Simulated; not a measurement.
# Formation energy of V_C in SiC

A C vacancy (V_C) in SiC (F4̄3m), in a supercell of 64 atoms. The energies are r²SCAN results of an electronic-structure code. Formation energies are given under Si-rich conditions. The solid line is the lowest formation energy, dotted lines continue each charge state, and the slope is the charge.

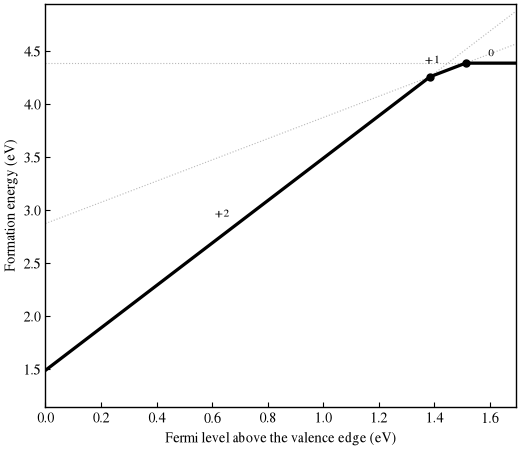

From the valence edge to the conduction edge the lowest charge state goes +2 → +1 → 0. The transition levels are ε(+2/+1) = 1.38 eV and ε(+1/0) = 1.51 eV above the valence edge. ε(+1/0) lies so close to a band edge that a cell of 64 atoms can't tell it from a shallow level. The range of +1 is narrower than the shift that the finite-size corrections give these levels, so it is uncertain.

| charge state | formation energy at the valence edge (eV) | at the conduction edge (eV) |
| --- | --- | --- |
| +2 | 1.49 | 4.88 |
| +1 | 2.88 | 4.57 |
| 0 | 4.39 | 4.39 |

Charge states from +2 to −2 were run. In charge states −1 and −2 carriers would sit in a band of the host, so they are left out. Charged states carry corrections for the periodic images and the potential's zero, of up to 0.42 eV. The gap is 1.69 eV in r²SCAN, as a rule still less than the measured one. Compounds other than the host aren't considered in these limits.

Unless a measurement is named, the values are calculated.

Measured cost of this study's runs, whether or not they are used above, all on 4 threads of Arm Neoverse V1, shared host:

| run | level | formula | atoms | charge | k-mesh | cutoff | runs | wall time |
| --- | --- | --- | --- | --- | --- | --- | --- | --- |
| SCF | r2SCAN | SiC | 2 | 0 | 11×11×11 | 500 eV | 1 | 1.2 s |
| SCF | r2SCAN | SiC | 64 | 0 | 1×1×1 | 500 eV | 1 | 6 s |
| relaxation of atoms | r2SCAN | Si32C31 | 63 | -2 to +2 | 1×1×1 | 500 eV | 3 | 62 s to 1.8 min each |
| relaxation of atoms | r2SCAN, spin-polarised | Si32C31 | 63 | -1 to +1 | 1×1×1 | 500 eV | 2 | 3.2 to 6.6 min each |
| relaxation of atoms and bands | r2SCAN | SiC | 8 | 0 | 2×2×2 | 500 eV | 1 | 8.8 s |
| SCF, from a saved state | r2SCAN | Si32C31 | 63 | -2 to +2 | 2×2×2 | 500 eV | 7 | 42 to 60 s each |
| SCF and fields at the nuclei, from a saved state | r2SCAN, spin-polarised | Si32C31 | 63 | -1 to +1 | 2×2×2 | 500 eV | 2 | 2.4 to 3.2 min each |
| SCF and bands | r2SCAN | SiC | 8 | 0 | 4×4×4 | 500 eV | 1 | 8.6 s |
| place-levels (post-processing) | r2SCAN | Si32C31 | 63 | 0 | – | – | 1 | 0.63 s |

Each time is that of one step. Some steps read the files of earlier runs, which need not all be listed here.
